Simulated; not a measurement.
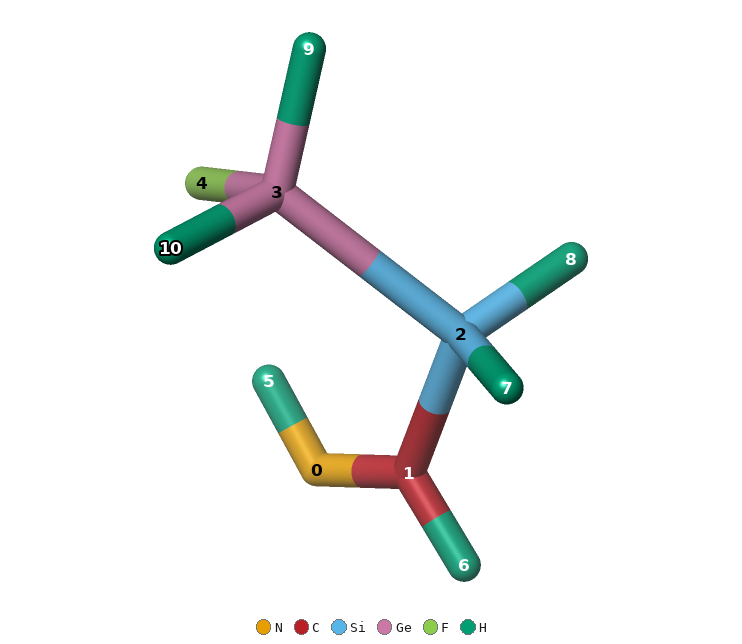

Starting geometry of the run. Atoms are numbered from 0, in the order of the input.

The calculation was set up as follows.

```yaml
crystal:
  periodic: [false, false, false]
  atoms:
    - {symbol: N, position_ang: [-1.669097, 0.272421, 1.469395]}
    - {symbol: C, position_ang: [-0.429515, 0.176368, 1.713957]}
    - {symbol: Si, position_ang: [0.939741, -0.350449, 0.506952]}
    - {symbol: Ge, position_ang: [0.219708, 0.149025, -1.715415]}
    - {symbol: F, position_ang: [-1.488915, -0.275689, -1.710962]}
    - {symbol: H, position_ang: [-1.895071, 0.045390, 0.498167]}
    - {symbol: H, position_ang: [-0.120667, 0.410094, 2.741451]}
    - {symbol: H, position_ang: [2.205371, 0.376315, 0.799355]}
    - {symbol: H, position_ang: [1.198626, -1.809707, 0.634276]}
    - {symbol: H, position_ang: [0.848293, -0.693880, -2.837504]}
    - {symbol: H, position_ang: [0.256825, 1.643111, -2.079070]}
basis:
  gaussian: {orbitals: def2-SVP}
hamiltonian: {xc: {name: PBE}}
correlation: {method: rpa}
md: {timestep: 1 fs, n_steps: 20, ensemble: nve, temperature: 300, initial_velocities: maxwell_boltzmann, seed: 909}
```

It was started with:

```sh
dft run in.yaml --threads 4 --pin off --events-out ev --progress --plain --max-ram 10444MiB
```

Output:

```
Error: forces are implemented only for Hartree–Fock and Kohn–Sham states of molecules, for MP2, coupled cluster and FCI on these and for active spaces without a correction or with SC-NEVPT2: ask for no forces
```

The input was rejected before any iteration.

The run behind this (11 atoms in its input) lasted 0.05 s of wall time on 4 threads of Intel Xeon 6975P-C. The host was shared with other jobs. The program was a development build.
